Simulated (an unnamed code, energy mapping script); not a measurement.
# GdTe in the rock-salt structure: J from the energies of magnetic orders

Wanted: the magnetic order of GdTe in the rock-salt structure, its couplings and an estimate of its ordering temperature, by PBEsol+U (12 eV).

Calculated with the unnamed code; PBEsol with U = 12 eV on Gd f, ortho-atomic projectors; plane waves, U on orthogonalised atomic orbitals unless named otherwise, collinear spin, no spin–orbit coupling.

## (1) The structure

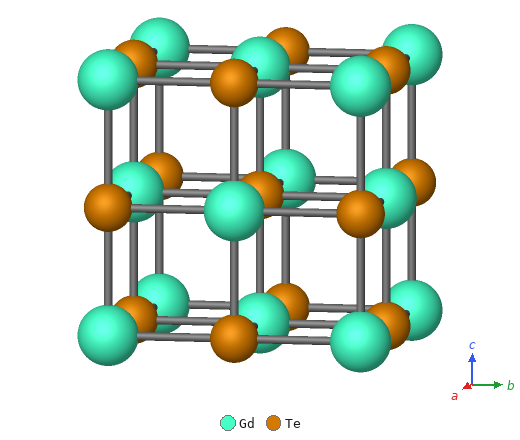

Start, viewed slightly off an axis; gadolinium teal, tellurium orange. This picture shows the conventional cell, with its axes. Some periodic images of atoms are drawn too.

This cell was built for the study (rocksalt prototype, lattice guessed from radii), not taken from an experiment; the compound need not form in this structure.

The cell was relaxed beforehand in the unnamed code under PBEsol with U = 6 eV on Gd f, ortho-atomic projectors, from parallel moments.

The U corrects the self-interaction that lets semilocal functionals spread d and f electrons too far. Its value here is typed, not computed.

## (2) A run to fix the orbital filling

A corrected shell can settle in several orbital fillings. One parallel run, with an occupation width a fifth wider than the orders use, therefore is to supply the occupation matrices. All orders start from them.

Input file input.yaml:

```yaml
crystal:
  lattice:
    - [0.0, 3.069465615, 3.069465615]
    - [3.069465615, 0.0, 3.069465615]
    - [3.069465615, 3.069465615, 0.0]
  atoms:
    - { symbol: Gd, position: [0.0, 0.0, 0.0], spin: 7.0 }
    - { symbol: Te, position: [0.5, 0.5, 0.5] }
magnetization:
  spin_polarized: true
kpoints:
  mp_grid: { grid: [9, 9, 9] }
hamiltonian:
  xc: pbesol
  hubbard:
    sites: [{ species: Gd, l: f, u_eff: 12.0 }]
    projectors: ortho-atomic
scf:
  occupations: { method: fermi_dirac, width: 0.06 }
output:
  eigenvalues: true
```

Run with:

```console
dft run input.yaml --threads 4 --pin off --max-ram 8192MiB --backend cpu --events-out ev --progress --plain --runs-dir out
```

Numbers of over 12 decimals in the logs are rounded to 6 here.

The program printed:

```text
Engine: dft, aarch64-unknown-linux-gnu
Pseudopotentials: kind: paw
Pseudopotential: Gd, paw, valence charge 18, recommended cutoff 420 eV (normal), Gd.paw
Pseudopotential: Te, paw, valence charge 16, recommended cutoff 420 eV (normal), Te.paw
Functional definition: PBEsol
  exchange = pbesol_x
  correlation = pbesol_c
Crystal: 2 atoms, lattice volume = 57.839 Å³
Basis set: ecut = 420 eV, 1139 PW (Γ)
Bands: 25, of which v1, the nominal top of the filled ones, is band 17 counted from 1 (16 counted from 0)
Symmetry: 48 space group operations
Space group: Fm-3m (ITA 225), of the structure as read, at distance tolerance 3.9e-5 Å
Magnetic group: BNS 225.116 (UNI 1618), of the structure as read, at distance tolerance 3.9e-5 Å
k-points: 35 of 729
Non-local potential: Gd, projectors of the file, l = 0: 3, l = 1: 2, l = 2: 2, l = 3: 3
Non-local potential: Te, projectors of the file, l = 0: 2, l = 1: 2, l = 2: 2, l = 3: 2
PAW form: soft (Blöchl's): semilocal exchange-correlation on the pseudo side does not see the compensation charge
PAW frozen core: Gd, regenerated for the run's functional, and the local potential with it (the file was generated under x = pbe(κ = 0.804, μ = 0.219515), c = pbe(β = 0.066725))
PAW frozen core: Te, regenerated for the run's functional, and the local potential with it (the file was generated under x = pbe(κ = 0.804, μ = 0.219515), c = pbe(β = 0.066725))
PAW one-centre angular grid: Gd, 590 points (default); XC on 64 Gauss nodes
PAW one-centre angular grid: Te, 590 points (default); XC on 64 Gauss nodes
Initial density: superposition of atomic densities (chi_scale 0.1, normalization cell, long waves kept (reshape's long-wave potential 0.00 eV rms))
Starting moments: Σ|m| = 7 μB on 1 of 2 sites
Initial wavefunctions: pseudopotential atomic-orbital guess
Functional: x = pbesol(κ = 0.804, μ = 0.123457), c = pbesol(β = 0.046)
SCF iter   1: F=—  HF=-16131.225947 eV  |F-HF|=—  |Δ(HF+E_count)|=         —  Δρ=3.62e-2 (↑3.14e-2 ↓3.62e-2)  dr2=1.45e0  dr2_m=3.91e-1  M=7.224 μB ∫|m|=7.319 μB  β_m=0.30  ethr=3.10e-3  ⟨swp⟩=6.2  Hψ=17012  notcnv=0
Mixer restart at iter 1: flushing history
automatic band count: the SCF goes on with 29 bands, as 25 were too few: the levels above may hold too much charge
preconditioner: auto → Kerker (q_TF=auto, 2.497 Å⁻¹)  [metal: Δε(μ)=0.010 eV  Ē_g=13.169 eV  σ=0.060 eV  W_gap=0.04  n_scr=14 (ndim 8)  ℏωp=19.5 eV  f_vac=0.000  D(μ)=1.45/eV (n_scr^D=14)]
spin=Collinear: Kerker preconditioning applied to the charge; magnetization (m = ρ↑ − ρ↓) channel mixes plain (no charge-response kernel on spin).
SCF iter   2: F=—  HF=-16131.345150 eV  |F-HF|=—  |Δ(HF+E_count)|=   1.19e-1  Δρ=3.09e-2 (↑2.21e-2 ↓3.09e-2)  dr2=7.01e-1  dr2_m=2.55e-1  M=7.272 μB ∫|m|=7.368 μB  β_m=0.65  ethr=3.10e-3  ⟨swp⟩=2.0  Hψ=2968  notcnv=0  defer=139
SCF iter   3: F=—  HF=-16132.016573 eV  |F-HF|=—  |Δ(HF+E_count)|=   6.71e-1  Δρ=5.44e-3 (↑3.01e-3 ↓5.44e-3)  dr2=3.49e-2  dr2_m=1.83e-3  M=7.277 μB ∫|m|=7.384 μB  β_m=0.59  ethr=2.06e-3  ⟨swp⟩=3.7  Hψ=4468  notcnv=0  defer=137
SCF iter   4: F=—  HF=-16131.975341 eV  |F-HF|=—  |Δ(HF+E_count)|=   4.12e-2  Δρ=3.82e-3 (↑2.73e-3 ↓3.82e-3)  dr2=7.29e-4  dr2_m=5.49e-3  M=7.257 μB ∫|m|=7.361 μB  β_m=0.60  ethr=1.03e-4  ⟨swp⟩=2.9  Hψ=4742  notcnv=0  defer=146
SCF iter   5: F=—  HF=-16131.998994 eV  |F-HF|=—  |Δ(HF+E_count)|=   2.37e-2  Δρ=9.18e-4 (↑8.39e-4 ↓9.18e-4)  dr2=1.26e-3  dr2_m=2.02e-4  M=7.254 μB ∫|m|=7.357 μB  β_m=0.80  ethr=2.14e-6  ⟨swp⟩=2.0  Hψ=3676  notcnv=0  defer=146
SCF iter   6: F=—  HF=-16131.999507 eV  |F-HF|=—  |Δ(HF+E_count)|=   5.13e-4  Δρ=1.18e-4 (↑1.18e-4 ↓1.10e-4)  dr2=2.17e-5  dr2_m=1.23e-6  M=7.247 μB ∫|m|=7.349 μB  β_m=0.90  ethr=2.14e-6  ⟨swp⟩=2.5  Hψ=3344  notcnv=0  defer=146
SCF iter   7: F=—  HF=-16131.999506 eV  |F-HF|=—  |Δ(HF+E_count)|=   8.16e-7  Δρ=5.80e-5 (↑3.44e-5 ↓5.80e-5)  dr2=4.19e-6  dr2_m=3.58e-7  M=7.246 μB ∫|m|=7.347 μB  β_m=0.95  ethr=6.40e-8  ⟨swp⟩=2.0  Hψ=3068  notcnv=0  defer=146
SCF iter   8: F=—  HF=-16131.999508 eV  |F-HF|=—  |Δ(HF+E_count)|=   1.45e-6  Δρ=9.08e-6 (↑8.96e-6 ↓9.08e-6)  dr2=2.93e-7  dr2_m=2.43e-9  M=7.246 μB ∫|m|=7.347 μB  β_m=0.97  ethr=1.23e-8  ⟨swp⟩=3.0  Hψ=3531  notcnv=0  defer=146
SCF iter   9: F=-16131.999508 eV  HF=-16131.999508 eV  |F-HF|=6.62e-9  |Δ(HF+E_count)|=   4.35e-8  Δρ=3.19e-6 (↑2.70e-6 ↓3.19e-6)  dr2=2.73e-8  dr2_m=1.68e-10  M=7.246 μB ∫|m|=7.347 μB  ethr=2.94e-10  ⟨swp⟩=6.7  Hψ=8032  notcnv=0
SCF 1 converged in 9 iterations: F = -16131.999508 eV  dr2 = 2.73e-8
[...]
SCF converged after 9 iterations
Magnetization: 7.2459 μB (20.6229 up, 13.3771 down)
Absolute magnetization: 7.3472 μB (∫|ρ↑−ρ↓|, with the PAW one-centre terms)
Spin contamination: 0.0109 ħ² per cell (⟨S²⟩ above its minimum at these occupations)
Per-site moments (μB) at R_I (Å): [(7.132722, 1.266155), (-0.047934, 1.266155)]
Free energy (F): -16131.999508 eV
Harris-Foulkes:  -16131.999508 eV  (|F-HF|=6.62e-9)
Internal energy: -16131.986449 eV  (E = F + TS)
E sigma→0 (E₀):  -16131.992978 eV
Entropy (-TS):   -0.013059 eV (-6.529 meV/atom)
Fermi energy:    13.569883 eV
--- Per-component energies (eV) ---
  E_band       = -281.420181
  E_kinetic    = 589.584010
  E_local      = -3154.871215  (includes V_loc(G=0)·N_el)
  E_nonlocal   = -20.489821
  E_hartree    = 1595.563395
  E_xc         = -357.876387
  E_vxc        = -360.397429  (∫ρ·V_xc dr)
  E_hubbard    = 0.101767  (on-site DFT+U / exact-exchange correction)
  E_vhub       = -41.830609  (the Hubbard potential's part of the band-sum identity)
  E_paw        = -10930.105430  (= ΣΔE_a)
  E_vpaw       = -484.536673  (= ΣTr[D̂ρ^β])
  E_aug_tail   = -0.000149  (compensation charges beyond the density's cutoff)
  E_ewald      = -3854.928605
  E_core_change = 1.035986  (= ΣΔE_core)
  E_smearing   = -0.013059  (= −TS)
  E_closure    = 0.000000  (closes the sum)
  Σ components = -16131.999508   (vs F -16131.999508, Δ=0.00e0)
--- Band table (eV; the first three rows and the last of 70) ---
  k-point 0 ↑: bands = [... 13 lower, 1.1245, 1.1562, 1.1562, 1.1562, 11.5243, 11.5243, 11.5243, 12.9390, ... 8 higher]
  k-point 1 ↑: bands = [... 13 lower, 1.1276, 1.1526, 1.1526, 1.1565, 10.5808, 10.9761, 10.9761, 13.1508, ... 8 higher]
  k-point 2 ↑: bands = [... 13 lower, 1.1438, 1.1438, 1.1570, 1.2758, 9.1666, 10.1838, 10.1838, 13.4648, ... 8 higher]
  k-point 34 ↓: bands = [... 13 lower, 14.2859, 15.0147, 15.7609, 16.9261, 17.0141, 18.3011, 18.3126, 18.3658, ... 8 higher]
Occupation matrices written to <dir>
```

It took 2.6 s on 4 threads of Arm Neoverse V2, shared host; peak memory 0.46 GiB.

Numbers from this step:

- final state: ferromagnetic
- electrons in the corrected shells: 7.006 e
- largest moment: 7.133 μB

## (3) Order 1: parallel, cell A of 4 atoms

The parallel order is the zero of energy for this cell and mesh.

Input file input.yaml:

```yaml
crystal:
  lattice:
    - [0.0, -3.069465615, -3.069465615]
    - [0.0, 3.069465615, -3.069465615]
    - [6.13893123, 0.0, 0.0]
  atoms:
    - { symbol: Gd, position: [0.5, 0.5, 0.5], spin: 7.0 }
    - { symbol: Gd, position: [0.0, 0.0, 0.0], spin: 7.0 }
    - { symbol: Te, position: [0.5, 0.5, 0.0] }
    - { symbol: Te, position: [0.0, 0.0, 0.5] }
magnetization:
  spin_polarized: true
kpoints:
  mp_grid: { grid: [7, 7, 5] }
hamiltonian:
  xc: pbesol
  hubbard:
    sites:
      - { species: Gd, l: f, u_eff: 12.0 }
      - { site: 0, l: f, u_eff: 12.0, starting_ns: [{ spin: up, occupation_matrix: gd1_major }, { spin: down, occupation_matrix: gd1_minor }] }
      - { site: 1, l: f, u_eff: 12.0, starting_ns: [{ spin: up, occupation_matrix: gd1_major }, { spin: down, occupation_matrix: gd1_minor }] }
    projectors: ortho-atomic
    occupation_matrices:
      gd1_major:
        matrix:
          - [0.999, 0.0, 0.0, 0.0, 0.0, 0.0, 0.0]
          - [0.0, 0.999, 0.0, 0.0, 0.0, 0.0, 0.0]
          - [0.0, 0.0, 0.999, 0.0, 0.0, 0.0, 0.0]
          - [0.0, 0.0, 0.0, 0.999, 0.0, 0.0, 0.0]
          - [0.0, 0.0, 0.0, 0.0, 0.999, 0.0, 0.0]
          - [0.0, 0.0, 0.0, 0.0, 0.0, 0.999, 0.0]
          - [0.0, 0.0, 0.0, 0.0, 0.0, 0.0, 0.999]
      gd1_minor:
        matrix:
          - [0.003, 0.0, 0.0, 0.0, 0.0, 0.0, 0.0]
          - [0.0, 0.002, 0.0, 0.0, 0.0, -0.001, 0.0]
          - [0.0, 0.0, 0.002, 0.0, 0.0, 0.0, 0.001]
          - [0.0, 0.0, 0.0, 0.001, 0.0, 0.0, 0.0]
          - [0.0, 0.0, 0.0, 0.0, 0.001, 0.0, 0.0]
          - [0.0, -0.001, 0.0, 0.0, 0.0, 0.002, 0.0]
          - [0.0, 0.0, 0.001, 0.0, 0.0, 0.0, 0.002]
scf:
  occupations: { method: fermi_dirac, width: 0.05 }
output:
  eigenvalues: true
```

The program printed:

```text
Warning: crystal.symmetry: narrowed to the stabiliser of the occupation matrices — unitary ops 32 → 16; lowered by the specified shells (site 0, l: f), (site 1, l: f); largest admitted image defect 4.4e-16, smallest excluded 4.8e-4 — at a rounding scale rather than a splitting's, so precision (not physics) most likely lowered the group: (i) a fixed point transcribed at too few decimals — re-emit the block at full precision (to 7 decimals or more, rounded to nearest) from a symmetrised source (a converged report's `n_mat` / `n_mat_spinor`) (of a frozen-density pass: in the run whose state it reads); [rest of the remark cut]
[...]
Crystal: 4 atoms, lattice volume = 115.677 Å³
Basis set: ecut = 420 eV, 2277 PW (Γ)
Bands: 50, of which v1, the nominal top of the filled ones, is band 34 counted from 1 (33 counted from 0)
Symmetry: 16 space group operations
k-points: 48 of 245
[...]
Starting moments: Σ|m| = 14 μB on 2 of 4 sites
[...]
SCF iter   1: F=—  HF=-32264.706447 eV  |F-HF|=—  |Δ(HF+E_count)|=         —  Δρ=4.29e-2 (↑3.28e-2 ↓4.29e-2)  dr2=2.72e0  dr2_m=1.06e0  M=14.493 μB ∫|m|=14.664 μB  β_m=1.00  ethr=3.10e-3  ⟨swp⟩=6.5  Hψ=17115  notcnv=0
[...]
SCF iter   5: F=—  HF=-32263.978715 eV  |F-HF|=—  |Δ(HF+E_count)|=   6.17e-3  Δρ=9.15e-4 (↑9.15e-4 ↓6.82e-4)  dr2=2.31e-3  dr2_m=3.68e-5  M=14.571 μB ∫|m|=14.766 μB  β_m=0.30  ethr=4.84e-6  ⟨swp⟩=2.1  Hψ=8382  notcnv=0  defer=367
[...]
spin-set hold released at iteration 5 (site moments contracting): the magnetisation degrees of freedom join the quasi-Newton model from the next iteration; the mixer history was flushed
SCF iter   6: F=—  HF=-32263.985181 eV  |F-HF|=—  |Δ(HF+E_count)|=   6.47e-3  Δρ=8.08e-4 (↑8.08e-4 ↓5.69e-4)  dr2=1.69e-3  dr2_m=4.86e-5  M=14.571 μB ∫|m|=14.765 μB  β_m=0.64  ethr=3.40e-6  ⟨swp⟩=2.1  Hψ=7295  notcnv=0  defer=367
[...]
SCF iter  12: F=-32263.992341 eV  HF=-32263.992341 eV  |F-HF|=7.07e-9  |Δ(HF+E_count)|=   2.15e-8  Δρ=1.53e-6 (↑1.53e-6 ↓1.25e-6)  dr2=7.75e-9  dr2_m=1.18e-10  M=14.571 μB ∫|m|=14.764 μB  ethr=8.20e-11  ⟨swp⟩=3.6  Hψ=12254  notcnv=0
SCF 1 converged in 12 iterations: F = -32263.992341 eV  dr2 = 7.75e-9
[...]
SCF converged after 12 iterations
Magnetization: 14.5713 μB (41.2857 up, 26.7143 down)
Absolute magnetization: 14.7656 μB (∫|ρ↑−ρ↓|, with the PAW one-centre terms)
[...]
Per-site moments (μB) at R_I (Å): [(7.148469, 1.266155), (7.148469, 1.266155), (-0.045945, 1.266155), (-0.045945, 1.266155)]
Free energy (F): -32263.992341 eV
[...]
Internal energy: -32263.973967 eV  (E = F + TS)
E sigma→0 (E₀):  -32263.983154 eV
Entropy (-TS):   -0.018374 eV (-4.593 meV/atom)
Fermi energy:    13.569586 eV
[...]
--- Specified on-site occupations, and those of the state reported ---
  electrons in the specified blocks: 14.0120 specified, 14.0111 found
  site 0 (l=f) ↓: largest change of an orbital's occupation 0.0007; electrons 0.0130 specified, 0.0112 found; spectral distance 0.0010
[...]
site 1 (l=f) ↑: largest change of an orbital's occupation 0.0002; electrons 6.9930 specified, 6.9944 found; spectral distance 0.0005
[...]
--- Band table (eV; the first three rows and the last of 96) ---
  k-point 0 ↑: bands = [... 30 lower, 1.1600, 1.1604, 1.1604, 1.1607, 8.6284, 10.4176, 10.4176, 11.3053, ... 12 higher]
  k-point 1 ↑: bands = [... 30 lower, 1.1576, 1.1581, 1.1581, 1.2993, 8.4293, 10.3066, 10.4235, 10.4235, ... 12 higher]
  k-point 2 ↑: bands = [... 30 lower, 1.1518, 1.1518, 1.2463, 1.3506, 8.3407, 8.9587, 10.4945, 10.4945, ... 12 higher]
  k-point 47 ↓: bands = [... 30 lower, 15.8423, 15.9280, 16.8614, 16.9149, 16.9857, 17.1359, 18.2764, 18.3153, ... 12 higher]
Occupation matrices written to <dir>
```

Elapsed: 11 s, on 4 threads; peak memory 0.77 GiB; 41 s of CPU time.

Spin moment in the sphere by atom:

```tsv
atom	spin moment in the sphere (μB)
Gd1	7.15
Gd2	7.15
Te3	-0.05
Te4	-0.05
```

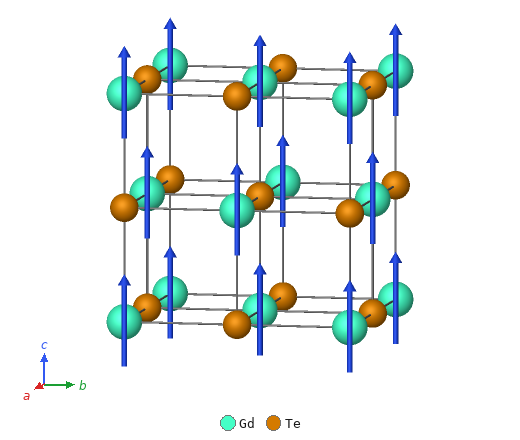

Spin moment in the sphere as arrows, the longest 7.15 μB. Up and down stand for the sign. Arrows give size and sign along the axis of quantisation, drawn up and down the page. Some periodic images of atoms are drawn too.

The run ends ferromagnetic.

## (4) Order 2: compensated +−, cell A of 4 atoms

This order reverses 8 of the 12 neighbours at 4.34 Å and 0 of the 6 neighbours at 6.14 Å, counted for an average magnetic atom.

Edit input.yaml of step 3 so:

```diff
@@ -7,3 +7,3 @@
     - { symbol: Gd, position: [0.5, 0.5, 0.5], spin: 7.0 }
-    - { symbol: Gd, position: [0.0, 0.0, 0.0], spin: 7.0 }
+    - { symbol: Gd, position: [0.0, 0.0, 0.0], spin: -7.0 }
     - { symbol: Te, position: [0.5, 0.5, 0.0] }
@@ -20,3 +20,3 @@
       - { site: 0, l: f, u_eff: 12.0, starting_ns: [{ spin: up, occupation_matrix: gd1_major }, { spin: down, occupation_matrix: gd1_minor }] }
-      - { site: 1, l: f, u_eff: 12.0, starting_ns: [{ spin: up, occupation_matrix: gd1_major }, { spin: down, occupation_matrix: gd1_minor }] }
+      - { site: 1, l: f, u_eff: 12.0, starting_ns: [{ spin: up, occupation_matrix: gd1_minor }, { spin: down, occupation_matrix: gd1_major }] }
     projectors: ortho-atomic
```

The program printed:

```text
[...]
Crystal: 4 atoms, lattice volume = 115.677 Å³
Basis set: ecut = 420 eV, 2277 PW (Γ)
Bands: 50, of which v1, the nominal top of the filled ones, is band 34 counted from 1 (33 counted from 0)
Symmetry: 8 space group operations
k-points: 48 of 245
[...]
Starting moments: Σ|m| = 14 μB on 2 of 4 sites
[...]
the translation (0.5, 0.5, 0.5) carries every atom to within crystal.symmetry.tolerance of an atom of its element with the starting moment reversed, but both spin channels are solved: the dense FFT box has an odd point count along it
SCF iter   1: F=—  HF=-32264.712243 eV  |F-HF|=—  |Δ(HF+E_count)|=         —  Δρ=3.82e-2 (↑3.82e-2 ↓3.82e-2)  dr2=2.73e0  dr2_m=1.06e0  M=-0.000 μB ∫|m|=14.637 μB  β_m=1.00  ethr=3.10e-3  ⟨swp⟩=6.0  Hψ=18112  notcnv=0  defer=11
[...]
SCF iter   9: F=—  HF=-32263.991441 eV  |F-HF|=—  |Δ(HF+E_count)|=   1.08e-3  Δρ=6.63e-5 (↑6.63e-5 ↓6.63e-5)  dr2=6.58e-6  dr2_m=2.64e-6  M=-0.000 μB ∫|m|=14.674 μB  β_m=0.30  ethr=1.47e-8  ⟨swp⟩=2.7  Hψ=7612  notcnv=0  defer=676
[...]
spin-set hold released at iteration 9 (settled: charge residual and site-moment steps within their bounds): the magnetisation degrees of freedom join the quasi-Newton model from the next iteration; the mixer history was flushed
SCF iter  10: F=—  HF=-32263.991977 eV  |F-HF|=—  |Δ(HF+E_count)|=   5.36e-4  Δρ=6.78e-5 (↑6.78e-5 ↓6.78e-5)  dr2=7.85e-6  dr2_m=2.64e-6  M=-0.000 μB ∫|m|=14.673 μB  β_m=0.65  ethr=9.68e-9  ⟨swp⟩=2.0  Hψ=7408  notcnv=0  defer=676
[...]
SCF iter  14: F=-32263.992540 eV  HF=-32263.992540 eV  |F-HF|=1.13e-9  |Δ(HF+E_count)|=   1.50e-8  Δρ=1.21e-6 (↑1.20e-6 ↓1.21e-6)  dr2=4.74e-9  dr2_m=6.86e-10  M=-0.000 μB ∫|m|=14.672 μB  ethr=8.13e-11  ⟨swp⟩=2.0  Hψ=13553  notcnv=0
SCF 1 converged in 14 iterations: F = -32263.992540 eV  dr2 = 4.74e-9
[...]
SCF converged after 14 iterations
an eigenvalue changed by more than its tolerance at an iteration that met the thresholds in force, so the SCF went on 1 time: the last check found none over its tolerance
Magnetization: -0.0000 μB (34.0000 up, 34.0000 down)
Absolute magnetization: 14.6728 μB (∫|ρ↑−ρ↓|, with the PAW one-centre terms)
[...]
Per-site moments (μB) at R_I (Å): [(7.144937, 1.266155), (-7.144937, 1.266155), (0.012665, 1.266155), (-0.012664, 1.266155)]
Free energy (F): -32263.992540 eV
[...]
Internal energy: -32263.977391 eV  (E = F + TS)
E sigma→0 (E₀):  -32263.984966 eV
Entropy (-TS):   -0.015149 eV (-3.787 meV/atom)
Fermi energy:    13.590388 eV
[...]
--- Specified on-site occupations, and those of the state reported ---
  electrons in the specified blocks: 14.0120 specified, 14.0116 found
[...]
--- Band table (eV; the first three rows and the last of 96) ---
  k-point 0 ↑: bands = [... 30 lower, 11.4721, 11.4721, 11.4742, 11.5165, 13.2187, 13.2187, 13.3187, 13.8039, ... 12 higher]
  k-point 1 ↑: bands = [... 30 lower, 10.4609, 11.1700, 11.1700, 11.6230, 13.0899, 13.7756, 13.7756, 13.8609, ... 12 higher]
  k-point 2 ↑: bands = [... 30 lower, 10.5338, 10.7658, 10.7658, 11.8893, 12.6475, 13.9762, 14.7982, 14.7982, ... 12 higher]
  k-point 47 ↓: bands = [... 30 lower, 9.3183, 9.3942, 9.5917, 13.6194, 13.6664, 14.8519, 15.1662, 15.3022, ... 12 higher]
Occupation matrices written to <dir>
```

Wall time 14 s (4 threads); peak memory 0.81 GiB.

Spin moment in the sphere by atom:

```tsv
atom	spin moment in the sphere (μB)
Gd1	7.14
Gd2	-7.14
Te3	0.01
Te4	-0.01
```

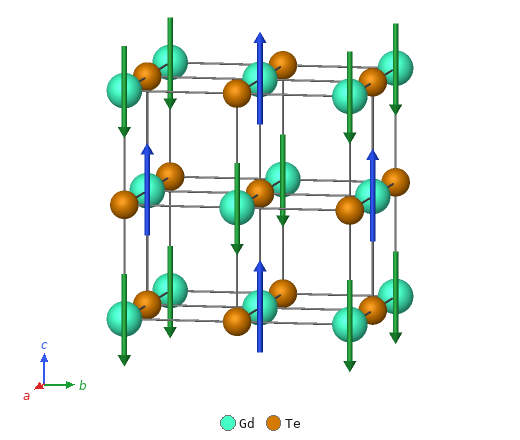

Spin moment in the sphere as arrows, the longest 7.14 μB. Up and down stand for the sign. Arrows give size and sign along the axis of quantisation, drawn up and down the page. The two directions have two colours. Some periodic images of atoms are drawn too.

The run ends antiferromagnetic, 0.91 meV a magnetic atom below the parallel order of its cell (energies taken at zero occupation width, not the printed F).

[end of part 1 of 2]

[Logs and program files are shortened in this print: banners, set-up blocks, solver, clock and traceback lines can be left out without a mark of their own.]

[Logs are printed without paths, hosts, clocks, repeated set-up lines and the standing remarks that a program may print on its own settings, such as how far it seeks lower states.]

[Hosts, paths, dates, database ids (printed as entryN), source tags and the programs' standing remarks are cut or masked in the printed files.]

[Where a cell is said to come from a database of computed structures, the database is the Materials Project.]
